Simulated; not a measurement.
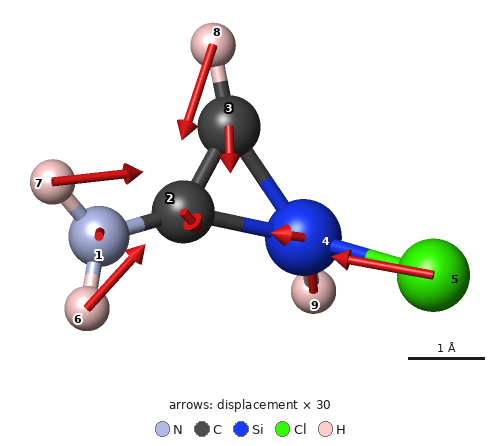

A relaxation of C2H4ClNSi. The starting structure is drawn; red arrows show the displacements, 30 times their true length. The two geometries are superimposed by the best rigid fit.

A ball-and-stick model, seen at a tilt.

The start comes from PBE-D4/def2-SVP.

The calculation used an electronic-structure code, RKS PBE0-D4/def2-TZVP. Settings: force threshold 0.005 eV/Å; at most 150 steps.

Question: Describe the change and its energy.

Answer: After 7 geometry steps the energy has fallen by 1.40 kcal/mol. The largest force component goes from 0.56 to 0.0043 eV/Å. The largest moves after the best rigid fit, 0.047 Å, are those of Cl5 and H8. Largest moves by element: Cl 0.047 Å, H 0.046 Å, N 0.030 Å, C 0.022 Å, Si 0.018 Å. Some distances before and after: Si4–Cl5 2.095 → 2.060 Å, C2–Si4 1.826 → 1.795 Å, C3–Si4 1.795 → 1.768 Å, Si4–H9 1.496 → 1.476 Å. The run took 24 s on 4 threads of Intel Xeon Platinum 8488C, with other jobs on the host.
